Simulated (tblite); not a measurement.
**C₄H₁₁ClSi₂: frequency calculation**

- system: C₄H₁₁ClSi₂
- method: GFN2-xTB harmonic vibrations, gas phase (tblite 0.8.0)

It belongs to a series of runs on one base structure; here: constitutional isomer.

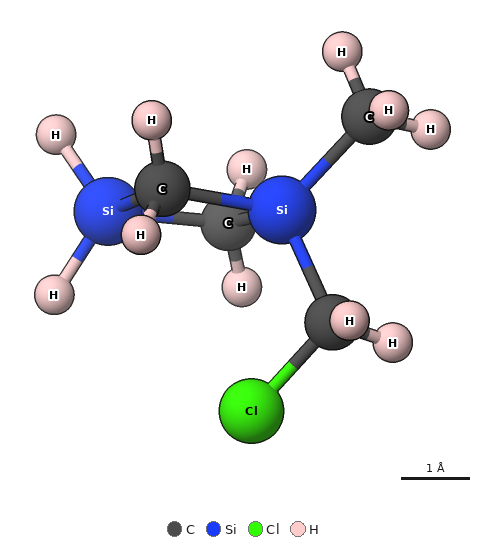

Fig. 1: The structure (ball-and-stick view, seen at an oblique angle). Bond lengths as drawn: C–Cl 1.78 Å, C–H 1.08 to 1.09 Å, C–Si 1.90 to 1.92 Å and H–Si 1.46 to 1.47 Å.

## Input file
```
{"job": {"kind": "ir", "xc": "GFN2-xTB", "basis": "xTB"}, "charge": 0, "multiplicity": 1}
C     -1.011928     1.986046    -0.570236
Si    -0.398926     0.253900    -0.085033
C     -1.921965    -0.893266     0.129978
Cl    -1.373765    -2.529399     0.573520
C      0.953900    -0.537827    -1.191240
Si     2.108592    -0.811010     0.321306
C      0.810529     0.113080     1.397529
H     -1.589617     1.958185    -1.488745
H     -1.638540     2.417549     0.203679
H     -0.173015     2.655061    -0.727393
H     -2.587015    -0.563540     0.924077
H     -2.501470    -0.997767    -0.783616
H      0.661140    -1.445851    -1.709433
H      1.361659     0.132062    -1.943074
H      3.402035    -0.129895     0.221048
H      2.295231    -2.214224     0.683684
H      0.440731    -0.454495     2.246211
H      1.153663     1.067710     1.786082
```

The first line tells a small driver script what to run in tblite; the rest is the geometry in Å.

Launch command:
```bash
OMP_NUM_THREADS=1 python <driver script> task.json out
```

## What the program printed
```
mode    cm-1     km/mol
  1      37.9      0.29
  2      52.4      1.75
  3     106.8      2.11
  4     109.0      0.00
  5     144.5      0.25
  6     162.6      1.26
  7     178.2      2.07
  8     236.2      7.18
  9     334.5      0.90
 10     435.0     31.60
 11     485.9      0.01
 12     599.9     55.19
 13     609.5     10.13
 14     613.0      5.33
 15     662.8     56.13
 16     669.3      0.39
 17     686.5      6.24
 18     696.0    105.73
 19     722.3     19.67
 20     743.5    111.36
 21     757.2    155.92
 22     772.2    261.14
 23     801.9    157.09
 24     829.0    278.12
 25     844.5     85.89
 26     912.4      0.08
 27     955.1     12.53
 28    1080.8    115.86
 29    1086.1      2.20
 30    1093.8      6.65
 31    1187.9      0.12
 32    1368.6     14.42
 33    1433.5      6.58
 34    1457.4     15.66
 35    1459.5      1.84
 36    1481.0      0.43
 37    1486.3      0.26
 38    2233.6    487.13
 39    2271.4    272.01
 40    2997.6      6.68
 41    2998.7      7.87
 42    3014.4      5.02
 43    3017.1     69.44
 44    3025.5     13.86
 45    3027.0     16.10
 46    3043.9     15.88
 47    3045.7     27.42
 48    3058.1     30.05
```

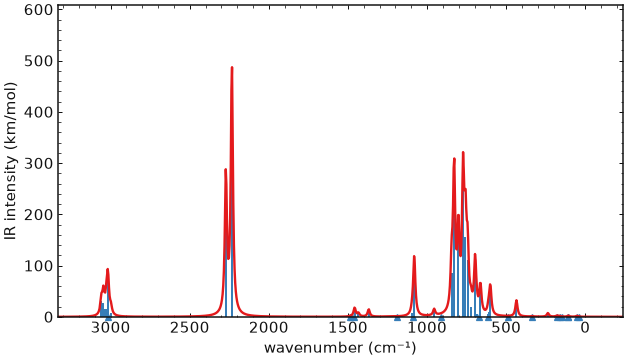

Fig. 2: Harmonic infrared spectrum, unscaled: sticks (degenerate modes added up, dark ones marked on the axis) with a Lorentzian envelope of 16 cm⁻¹ full width, scaled to the tallest stick. 48 modes from 38 to 3058 cm⁻¹, none imaginary. The strongest line is at 2234 cm⁻¹ (487 km/mol).

## Summary

```csv
quantity,value
outcome,converged
total energy,−602.1008 eV
zero-point energy,84.3820 kcal/mol
hardware,"1 CPU thread, shared host"
wall time,2.8 s
peak memory,0.18 GiB
```

Hardware: one thread of Intel Xeon at 2.5 GHz. The machine was shared with other jobs.
